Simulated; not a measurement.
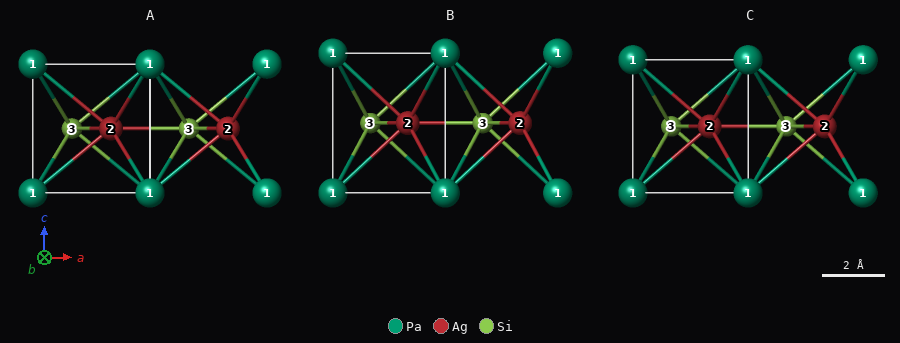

3 geometries from one relaxation of crystalline PaSiAg (built on the BaPtSb type) (coarse preliminary run), in shuffled order. Style: ball-and-stick. Shown: the cell of the calculation, repeated 2 × 1 × 1 with one cell outlined, along the b axis.

All numbers below come from an electronic-structure code, DFT PBEsol, scalar-relativistic, plane waves, PAW. (plane-wave cutoff 420 eV; k-point mesh 6 × 6 × 4; occupations gaussian; smearing width 0.05 eV; collinear spin; cell relaxed at fixed volume; force threshold 0.04 eV/Å; at most 40 steps)

### Order the frames from highest to lowest energy.

B, C, A. They are steps 0, 1, 3, at +54.8 meV per atom, +8.8 meV per atom relative to the last. The energy falls by 54.8 meV per atom in 2 accepted moves (3 points after the start). All forces vanish by symmetry, so only the cell relaxes. The pressure goes from −13.38 to −15.16 GPa. The SCF was repeated once at an unchanged geometry on a basis and grid sized afresh for the cell, which shifted the energy by 0.1 meV per atom at most. The atoms keep their places relative to the cell (all moves are under 0.005 Å). The drawn cell changes at constant volume: a = b 4.248 → 4.425 Å (+4.2 %), c 4.575 → 4.217 Å (−7.8 %). Some distances before and after: Ag2–Si3 2.453 → 2.555 Å, Pa1–Ag2 3.354 → 3.312 Å, Pa1–Si3 3.354 → 3.312 Å. The space group stays P-6m2 (No. 187). The program noted that the starting moments weren't kept.

Time and hardware: the PBEsol fixed-volume relaxation behind this (3 atoms in its input) needed 10 s of wall time on 4 threads of Arm Neoverse V1, with a peak memory of 0.47 GiB. Command: `dft run input.yaml --threads 4 --pin off --max-ram 4096MiB --backend cpu --events-out ev --progress --plain --runs-dir out`. The host was shared, and the program was a development build.
